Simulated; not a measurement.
# Bands of 1T-ZnBr₂ monolayer along high-symmetry lines in an electric field

1T-ZnBr₂ monolayer, with a = 3.587 Å in the plane. An RPBE calculation by the program (a plane-wave cutoff of 420 eV and 18 × 18 × 1 k-points). The field stands at right angles to the layer. Each panel has its zero at its own valence-band top.

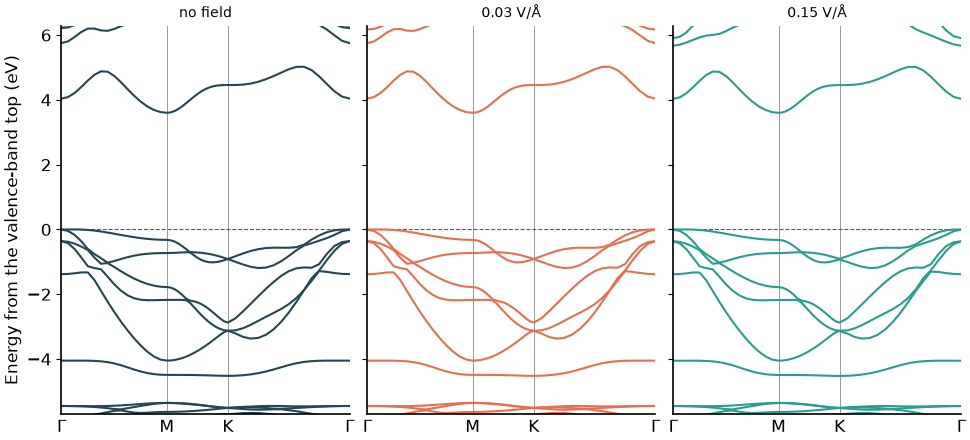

| field | gap on the path (eV) | smallest vertical gap (eV) | valence top | conduction bottom |
| --- | --- | --- | --- | --- |
| no field | 3.60 | 3.92 | between Γ and M (about 12 % of the way from Γ) | M |
| 0.03 V/Å | 3.60 | 3.92 | between Γ and M (about 12 % of the way from Γ) | M |
| 0.15 V/Å | 3.60 | 3.92 | between Γ and M (about 12 % of the way from Γ) | M |

The gap on this path changes by less than 0.01 eV. Gaps from RPBE tend to fall short of measured ones, often by a third or more. Spin–orbit coupling isn't included.

Wall times of the underlying runs (RPBE-D3(BJ), ZnBr2, 3 atoms, k-mesh 18×18×1, cutoff 420 eV), all on 4 threads of Arm Neoverse V2, shared host:

| run | runs | wall time |
| --- | --- | --- |
| SCF, bands and DOS | 1 | 12 s |
| SCF and bands | 2 | 7.6 to 7.7 s each |
